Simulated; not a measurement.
# States layer by layer in three layers of puckered SnSe

The density of states of three layers of puckered SnSe, projected onto the atoms of each layer (PBE-D3(BJ), 10 × 10 k-points in the plane). Symbols along the top name the layers, the dashed line is the valence edge. The brightest or darkest 1 % of values share one colour.

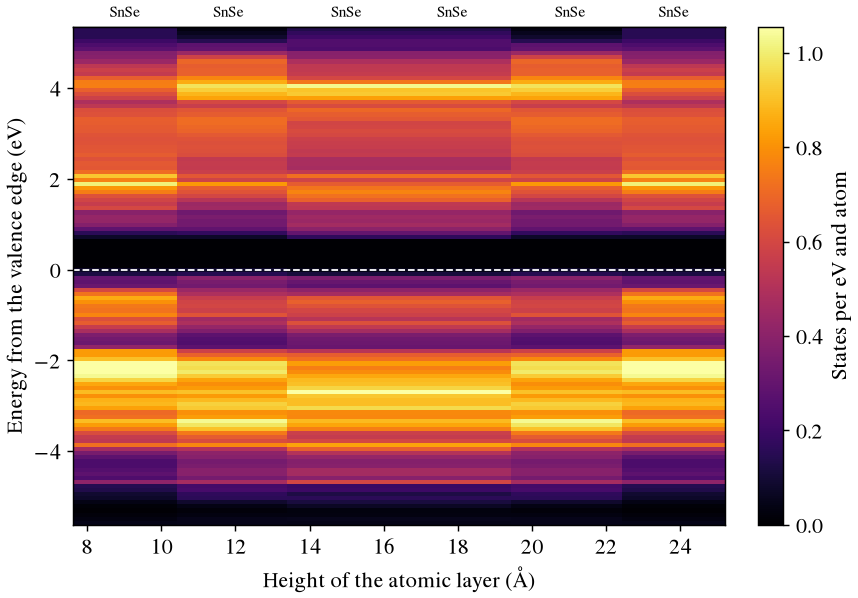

On this mesh of k-points the gap is 0.59 eV, and no layer has states in it. Spin–orbit coupling is left out. Whether such a sheet can be made isn't tested here.

Values given without a source come from calculations.

Measured cost: 4 min on 4 threads of Arm Neoverse V1, shared host (SCF, bands and DOS, PBE-D3(BJ), SnSe, 12 atoms, k-mesh 10×10×1, cutoff 420 eV).
